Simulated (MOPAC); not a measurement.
# C2H3F3O (SMILES FCOC(F)F) at PM6-D3H4

Aim: the adiabatic ionisation energy of C2H3F3O at PM6-D3H4, from 2 runs. 

Program for the calculation: MOPAC 23.2.5.

3 further runs of the same task are left out: 1 that didn't finish, 2 set aside as unsound or not needed.

## Step 1: The structure to begin with

The species is C2H3F3O (9 atoms), meant as a singlet with charge 0. As SMILES, `FCOC(F)F`. All atoms were displaced at random from a relaxed shape. The run starts from this shape.

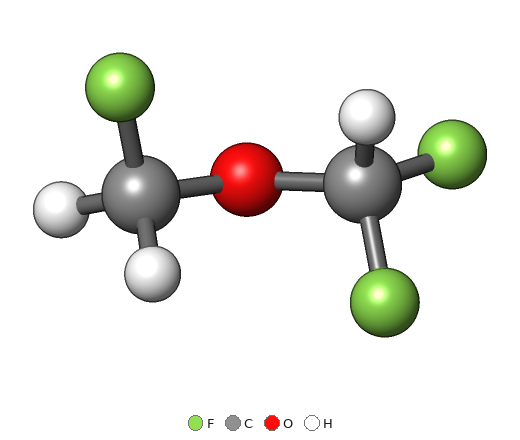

Viewed from a chosen angle; fluorine green, carbon grey, oxygen red, hydrogen white.

## Step 2: A geometry optimisation at PM6-D3H4

Contents of run.mop:

```
pm6-d3h4 gnorm=0.05 cycles=300 disp mullik bonds ef aux(precision=6) threads=1


F      0.742411    -1.761616    -0.064716
C      0.197649    -0.793813    -0.856148
O     -0.761983    -0.110367    -0.160532
C     -0.328023     0.770825     0.802128
F      0.311345     1.813953     0.225120
F     -1.357679     1.227143     1.465972
H      1.024098    -0.126235    -1.168200
H     -0.287918    -1.262760    -1.701788
H      0.396297     0.291964     1.522226
```

The run is started by

```sh
$ mopac run.mop
```

run.out:

```text
MOPAC v23.2.5
PM6-D3H4 CALCULATION RESULTS
[...]
 *  GNORM      - EXIT WHEN GRADIENT NORM DROPS BELOW 0.050
[...]
           Empirical Formula: C2 H3 O F3  =     9 atoms
      MOLECULAR POINT GROUP   :   C1
[...]
 CYCLE:     1 TIME:   0.008 TIME LEFT:  2.00D  GRAD.:   114.661 HEAT: -199.3440
[...]
 CYCLE:    47 TIME:   0.000 TIME LEFT:  2.00D  GRAD.:     0.047 HEAT: -206.6651
[...]
     SCF FIELD WAS ACHIEVED
[...]
                              SUM =       -206.66513 KCAL/MOL = FINAL HEAT OF FORMATION
          TOTAL ENERGY            =      -1991.36968 EV
          ELECTRONIC ENERGY       =      -5544.32930 EV
          CORE-CORE REPULSION     =       3552.95962 EV
          COSMO AREA              =        111.18 SQUARE ANGSTROMS
          COSMO VOLUME            =         95.31 CUBIC ANGSTROMS
          GRADIENT NORM           =          0.04662          =       0.01554 PER ATOM
          IONIZATION POTENTIAL    =         12.118359 EV
          HOMO LUMO ENERGIES (EV) =        -12.118  0.623
          NO. OF FILLED LEVELS    =         19
          MOLECULAR WEIGHT        =        100.0403         POINT GROUP:  C1
[...]
                             CARTESIAN COORDINATES
   1    F        0.632183019    -1.814614021    -0.042404888
   2    C        0.253739140    -0.828329374    -0.902640192
   3    O       -0.691625591    -0.055356519    -0.180503984
   4    C       -0.224365479     0.787756628     0.850598057
   5    F        0.197118173     1.915742884     0.241587451
   6    F       -1.366638431     1.156159450     1.449043304
   7    H        1.155402173    -0.255811325    -1.200097648
   8    H       -0.366702691    -1.273237538    -1.715858441
   9    H        0.525387750     0.369895474     1.546075709
           Empirical Formula: C2 H3 O F3  =     9 atoms
      MOLECULAR POINT GROUP   :   C1
[...]
              NET ATOMIC CHARGES AND DIPOLE CONTRIBUTIONS
  ATOM NO.   TYPE          CHARGE      No. of ELECS.   s-Pop       p-Pop
    1          F          -0.213122        7.2131     1.97200     5.24112
    2          C           0.167401        3.8326     1.14796     2.68464
    3          O          -0.462993        6.4630     1.83815     4.62484
    4          C           0.432228        3.5678     1.15903     2.40874
    5          F          -0.216209        7.2162     1.97124     5.24497
    6          F          -0.156226        7.1562     1.97085     5.18537
    7          H           0.133522        0.8665     0.86648
    8          H           0.165902        0.8341     0.83410
    9          H           0.149497        0.8505     0.85050
 DIPOLE           X         Y         Z       TOTAL
 POINT-CHG.     2.276    -0.820    -0.880     2.574
 HYBRID        -0.225     0.113     0.121     0.279
 SUM            2.051    -0.707    -0.760     2.299
[...]
 * JOB ENDED NORMALLY *
[...]
```

Wall time 0.08 s (1 thread of Intel Xeon 6975P-C (Granite Rapids), shared host).

Steps, from the record of the run:

| step | energy from the first frame kept (eV) | largest force (eV/Å) |
| --- | --- | --- |
| 0 | 0.0000 | 3.2194 |
| 2 | -0.2174 | 1.3439 |
| 4 | -0.2693 | 0.7120 |
| 6 | -0.2901 | 0.3424 |
| 8 | -0.2969 | 0.3718 |
| 10 | -0.3079 | 0.2466 |
| 12 | -0.3138 | 0.0921 |
| 14 | -0.3147 | 0.0345 |
| 16 | -0.3150 | 0.0263 |
| 18 | -0.3153 | 0.0285 |
| 20 | -0.3156 | 0.0214 |
| 22 | -0.3157 | 0.0126 |
| 24 | -0.3157 | 0.0344 |
| 26 | -0.3158 | 0.0098 |
| 28 | -0.3161 | 0.0277 |
| 30 | -0.3166 | 0.0230 |
| 32 | -0.3171 | 0.0315 |
| 34 | -0.3174 | 0.0211 |
| 36 | -0.3175 | 0.0036 |
| 38 | -0.3175 | 0.0020 |
| 40 | -0.3174 | 0.0734 |
| 42 | -0.3173 | 0.0874 |
| 44 | -0.3175 | 0.0082 |
| 46 | -0.3175 | 0.0010 |

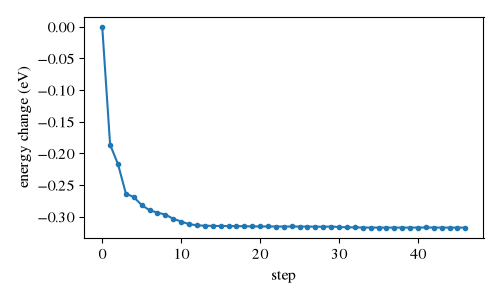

Energy along the run.

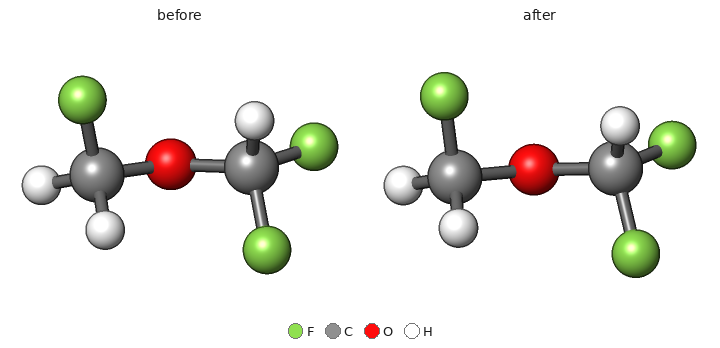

Before and after, at one scale.

After the run. Bond lengths: F1–C2 1.362 Å, C2–O3 1.419 Å, O3–C4 1.412 Å, C4–F5 1.349 Å, C4–F6 1.341 Å, C2–H7 1.109 Å, C2–H8 1.115 Å, C4–H9 1.105 Å. Some angles: F1–C2–O3 105.0°, C2–O3–C4 118.5°, O3–C4–F5 105.8°, O3–C4–F6 102.0°, F5–C4–F6 103.8°, F1–C2–H7 108.5°, F1–C2–H8 109.0°, O3–C2–H7 113.4°, O3–C2–H8 102.6°, O3–C4–H9 117.3°.

## Step 3: The doublet cation: a geometry optimisation at PM6-D3H4

Contents of input.mop:

```
PM6-D3H4 DISP CHARGE=1 CYCLES=300 GNORM=0.05 AUX(PRECISION=9) THREADS=1
C2H3F3O optimise

F      0.632183 +1    -1.814614 +1    -0.042405 +1
C      0.253739 +1    -0.828329 +1    -0.902640 +1
O     -0.691626 +1    -0.055357 +1    -0.180504 +1
C     -0.224365 +1     0.787757 +1     0.850598 +1
F      0.197118 +1     1.915743 +1     0.241587 +1
F     -1.366638 +1     1.156159 +1     1.449043 +1
H      1.155402 +1    -0.255811 +1    -1.200098 +1
H     -0.366703 +1    -1.273238 +1    -1.715858 +1
H      0.525388 +1     0.369895 +1     1.546076 +1
```

The run is started by

```sh
$ mopac input.mop
```

input.out, cut to the lines that bear on the results:

```text
MOPAC v23.2.5
PM6-D3H4 CALCULATION RESULTS
[...]
 *  GNORM      - EXIT WHEN GRADIENT NORM DROPS BELOW 0.050
[...]
           Empirical Formula: C2 H3 O F3  =     9 atoms
      MOLECULAR POINT GROUP   :   C1
[...]
 CYCLE:     1 TIME:   0.008 TIME LEFT:  2.00D  GRAD.:    88.640 HEAT:  56.91288
[...]
 CYCLE:    81 TIME:   0.000 TIME LEFT:  2.00D  GRAD.:     0.042 HEAT:  42.12274
[...]
     SCF FIELD WAS ACHIEVED
[...]
                              SUM =         42.12274 KCAL/MOL = FINAL HEAT OF FORMATION
          TOTAL ENERGY            =      -1980.58534 EV
          ELECTRONIC ENERGY       =      -5571.88789 EV
          CORE-CORE REPULSION     =       3591.30255 EV
          COSMO AREA              =        110.27 SQUARE ANGSTROMS
          COSMO VOLUME            =         94.68 CUBIC ANGSTROMS
          GRADIENT NORM           =          0.04205          =       0.01402 PER ATOM
          IONIZATION POTENTIAL    =         19.142479 EV
          ALPHA SOMO LUMO (EV)    =        -19.142 -6.794
          BETA  SOMO LUMO (EV)    =        -19.426 -9.690
          NO. OF ALPHA ELECTRONS  =         19
          NO. OF BETA  ELECTRONS  =         18
          MOLECULAR WEIGHT        =        100.0403         POINT GROUP:  C1
[...]
                             CARTESIAN COORDINATES
[...]
              NET ATOMIC CHARGES AND DIPOLE CONTRIBUTIONS
  ATOM NO.   TYPE          CHARGE      No. of ELECS.   s-Pop       p-Pop
    1          F          -0.054222        7.0542     1.97249     5.08173
    2          C          -0.002640        4.0026     1.18522     2.81742
    3          O           0.034963        5.9650     1.87765     4.08739
    4          C           0.313846        3.6862     1.21916     2.46699
    5          F          -0.046581        7.0466     1.97177     5.07481
    6          F          -0.060708        7.0607     1.97137     5.08934
    7          H           0.286373        0.7136     0.71363
    8          H           0.295880        0.7041     0.70412
    9          H           0.233091        0.7669     0.76691
 DIPOLE           X         Y         Z       TOTAL
 POINT-CHG.     2.339    -2.128    -3.541     4.748
 HYBRID        -0.241     0.146     0.092     0.296
 SUM            2.098    -1.982    -3.449     4.498
[...]
                    (S**2)  =    0.770710
[...]
 * JOB ENDED NORMALLY *
[...]
```

Wall time 0.14 s (1 thread of Intel Xeon 6975P-C (Granite Rapids), shared host).

Step by step:

| step | energy from the first frame kept (eV) | largest force (eV/Å) |
| --- | --- | --- |
| 0 | 0.0000 | 2.7147 |
| 4 | -0.2019 | 0.7429 |
| 8 | -0.2471 | 0.2670 |
| 12 | -0.3736 | 0.6674 |
| 16 | -0.4587 | 0.4143 |
| 20 | -0.5591 | 0.2173 |
| 24 | -0.5747 | 0.0653 |
| 28 | -0.5766 | 0.0213 |
| 32 | -0.5767 | 0.0037 |
| 36 | -0.5767 | 0.0041 |
| 40 | -0.5768 | 0.0094 |
| 44 | -0.5774 | 0.0639 |
| 48 | -0.5857 | 0.7374 |
| 52 | -0.6141 | 0.1688 |
| 56 | -0.6355 | 0.3542 |
| 60 | -0.6410 | 0.0183 |
| 64 | -0.6413 | 0.0229 |
| 68 | -0.6413 | 0.0087 |
| 72 | -0.6414 | 0.0049 |
| 76 | -0.6413 | 0.0233 |
| 80 | -0.6414 | 0.0012 |

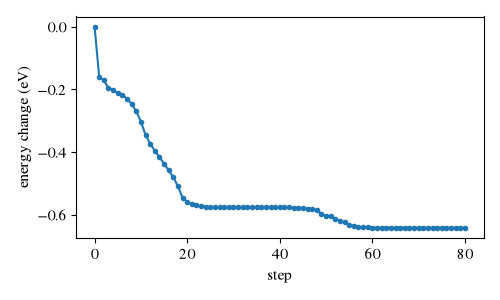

Energy along the run.

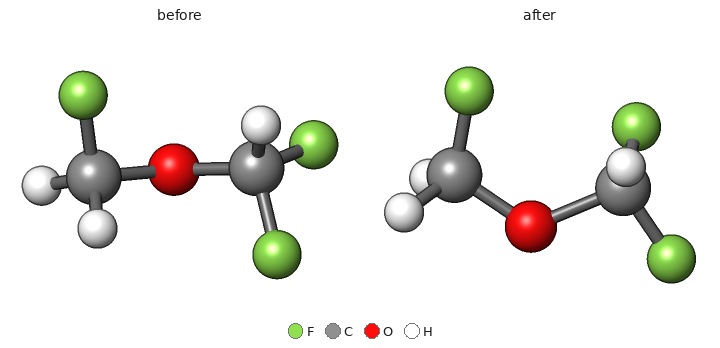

Before and after, at one scale.

After the run. Bond lengths: F1–C2 1.334 Å, C2–O3 1.378 Å, O3–C4 1.526 Å, C4–F5 1.324 Å, C4–F6 1.322 Å, C2–H7 1.155 Å, C2–H8 1.163 Å, C4–H9 1.118 Å. Some angles: F1–C2–O3 112.6°, C2–O3–C4 122.7°, O3–C4–F5 97.8°, O3–C4–F6 104.1°, F5–C4–F6 106.7°, F1–C2–H7 112.6°, F1–C2–H8 112.4°, O3–C2–H7 105.4°, O3–C2–H8 104.4°, O3–C4–H9 110.3°.

## Step 4: Outcome

At PM6-D3H4:

```
                                                               quantity            value
                               run 1, PM6-D3H4: total energy at the end     -73.18149 Eh
                                         run 1, PM6-D3H4: dipole moment           2.30 D
                                           run 1, PM6-D3H4: HOMO energy        -12.12 eV
                                           run 1, PM6-D3H4: LUMO energy          0.62 eV
                                         run 1, PM6-D3H4: HOMO–LUMO gap         12.74 eV
                                     run 1, PM6-D3H4: dispersion energy     -2.27 kJ/mol
                                     run 1, PM6-D3H4: heat of formation  -206.7 kcal/mol
                                doublet cation: total energy at the end     -72.78517 Eh
                             doublet cation: HOMO energy (over α and β)        -19.14 eV
                             doublet cation: LUMO energy (over α and β)         -9.69 eV
                                      doublet cation: dispersion energy     -2.16 kJ/mol
                                      doublet cation: heat of formation    42.1 kcal/mol
                                                   doublet cation: ⟨S²⟩            0.771
adiabatic ionisation energy (to the doublet cation, no zero-point term)        10.788 eV
```

**Reading.** The adiabatic ionisation energy (to the doublet cation, no zero-point term) is 10.79 eV (249 kcal/mol). The optimisation (run 1, PM6-D3H4) took 46 steps and changed the energy by -0.317 eV. The optimisation (doublet cation) took 80 steps and changed the energy by -0.641 eV.
